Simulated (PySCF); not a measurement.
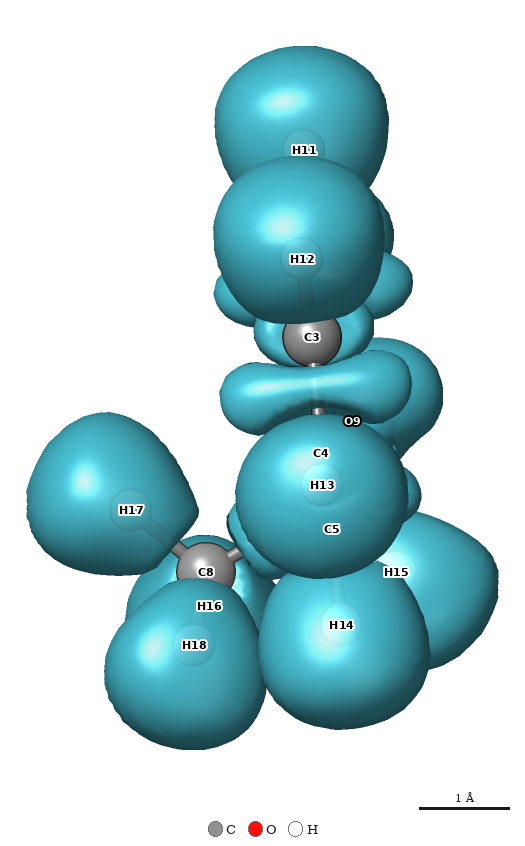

Figure. C8H9O (doublet). Isosurface of the electron localisation function at 0.75 (cyan), seen at an oblique angle. Only the valence region is drawn (cores and ρ < 0.01 e/Å³ removed).

Geometry: GFN2-xTB.

These are results of PySCF, UKS B3LYP, pcH-1 on C H O, non-relativistic, mean-field spin-orbit, GIAO, not measurements.

```xyz
18

C    -1.2587   -1.7298    0.7732
C    -1.1917   -0.4877    0.2898
C    -2.1977    0.5662    0.3447
C    -1.7029    1.6600   -0.2770
C    -0.3734    1.3718   -0.7547
C    -0.0362    0.1042   -0.3979
C     1.2839   -0.5992   -0.5863
C     2.3892    0.0727    0.2759
O     1.2572   -1.9125   -0.5277
H    -0.4134   -2.3922    0.6475
H    -2.1375   -2.1075    1.2697
H    -3.1517    0.4575    0.8248
H    -2.1993    2.6039   -0.4138
H     0.2369    2.0714   -1.2977
H     1.5440   -0.3311   -1.6453
H     3.3451   -0.3996    0.0668
H     2.1483   -0.0792    1.3252
H     2.4492    1.1375    0.0713
```

Identify the bonds, lone pairs and shells in this picture.

Answer. The ELF exceeds this value in eight regions between bonded C–C atoms (shared pairs), nine regions around hydrogen nuclei and one region on O in which the atom's valence shell and bonds are merged.

Values along some short contacts:
C–O (1.31 Å): the ELF peaks at about 0.90 between the atoms: a shared but strongly polarised pair. C–C (1.33 Å): the ELF peaks at about 0.95 between the atoms (a short, multiple covalent bond).

The PySCF run behind this (18 atoms in its input) took 1.8 min of wall time on one thread of Arm Neoverse V2, with a peak memory of 1 GiB. The host was shared with other jobs, which can slow a run.
